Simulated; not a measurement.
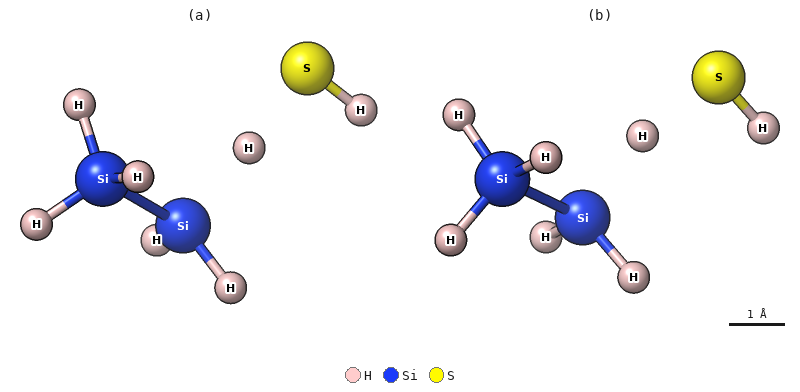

The structure of Si$_{2}$H$_{7}$S (multiplicity 2) before (left) and after (right) a constrained relaxation, at one scale.

Style: ball-and-stick. Shown at a tilt.

The reaction that was planned forms H1–S4 and breaks H1–Si2 (atoms numbered from 1 in input order).

All numbers below come from an electronic-structure code, UKS PBE0-D4/def2-SVP.

Input
```yaml
crystal:
  periodic: [false, false, false]
  atoms:
    - {symbol: H, position_ang: [-0.956100, -0.576200, -0.967700]}
    - {symbol: Si, position_ang: [0.140300, 0.873000, -0.526200]}
    - {symbol: Si, position_ang: [1.179900, 0.121600, 1.387800]}
    - {symbol: S, position_ang: [-1.951600, -2.047100, -1.218600]}
    - {symbol: H, position_ang: [-0.798200, 1.997500, -0.460300]}
    - {symbol: H, position_ang: [0.933100, 1.094900, -1.737200]}
    - {symbol: H, position_ang: [2.309000, 0.980000, 1.767100]}
    - {symbol: H, position_ang: [0.237600, 0.119400, 2.507700]}
    - {symbol: H, position_ang: [1.698700, -1.233200, 1.199500]}
    - {symbol: H, position_ang: [-2.792800, -1.330000, -1.952100]}
basis:
  gaussian: {orbitals: def2-SVP}
magnetization: {spin_polarized: true, initial_magnetization: 1}
hamiltonian: {xc: pbe0, dispersion: d4}
relax: {f_tol: 0.04, max_steps: 150, escape_saddle: false, constraints: [{distance: [0, 3]}, {distance: [0, 1]}]}
```

Launched with:
```bash
dft run in.yaml --threads 4 --pin off --events-out ev --progress --plain --max-ram 9574MiB
```

**Summarise the run.**

After 14 accepted moves (15 points after the start) the energy has fallen by 10.5 kJ/mol. The largest force component left free by the constraints goes from 0.55 to 0.033 eV/Å. The line search rejected the trial step at point 8 of the run, counted from 0. The forces were under the threshold at step 3 (counted from 0), but the run went on from there. H7 moves most after the best rigid fit: 0.45 Å. By element the largest moves are H 0.45 Å, S 0.37 Å, Si 0.19 Å. Near-neighbour distances that change, for instance: Si2–Si3 2.304 → 2.340 Å, Si2–H6 1.464 → 1.495 Å, Si3–H8 1.464 → 1.494 Å, Si3–H7 1.468 → 1.498 Å. Among the angles between lasting bonds that change: Si3–Si2–H5 120.1° → 113.8°, Si3–Si2–H6 119.5° → 114.5°, H5–Si2–H6 105.5° → 110.4°.

Timing: the PBE0-D4/def2-SVP run behind this (10 atoms in its input) took 26 s (wall time) on 4 threads of Arm Neoverse V1. The host was shared, so the time is rough. The program was a development build.
